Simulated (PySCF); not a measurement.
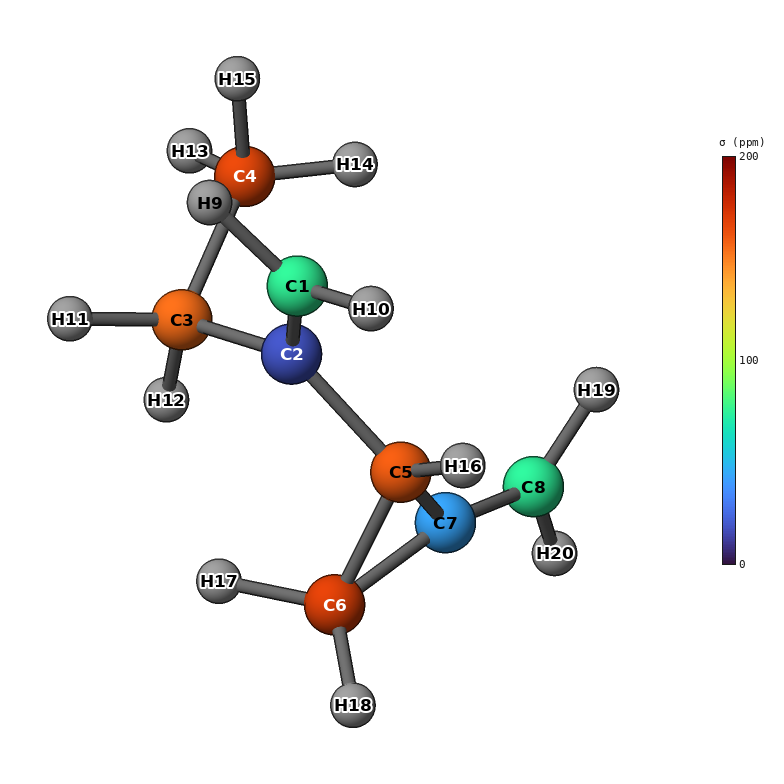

Atoms are coloured by their isotropic NMR shieldings (C only, the others grey). Geometry: a frame of a GFN2-xTB molecular-dynamics simulation, not a minimum. Method: GIAO PBE0/pcSseg-1 NMR shielding, non-relativistic, gas phase (PySCF 2.14.0).

> Which C atom is the most shielded (lowest chemical shift)?

C6 (167.7 ppm).

> Which C atom is the least shielded (highest chemical shift)?

C2 (19.0 ppm).

> How wide is the range of C shifts?

148.7 ppm.

Give the isotropic NMR shieldings of the C atoms atom by atom.

```json
{"atom": "C1", "σ (ppm)": "75.4"}
{"atom": "C2", "σ (ppm)": "19.0"}
{"atom": "C3", "σ (ppm)": "154.3"}
{"atom": "C4", "σ (ppm)": "165.0"}
{"atom": "C5", "σ (ppm)": "159.3"}
{"atom": "C6", "σ (ppm)": "167.7"}
{"atom": "C7", "σ (ppm)": "43.5"}
{"atom": "C8", "σ (ppm)": "74.6"}
```

Cost: the PBE0/pcSseg-1 NMR shielding run behind this (20 atoms in its input) needed 92 s on one thread (processor not recorded).
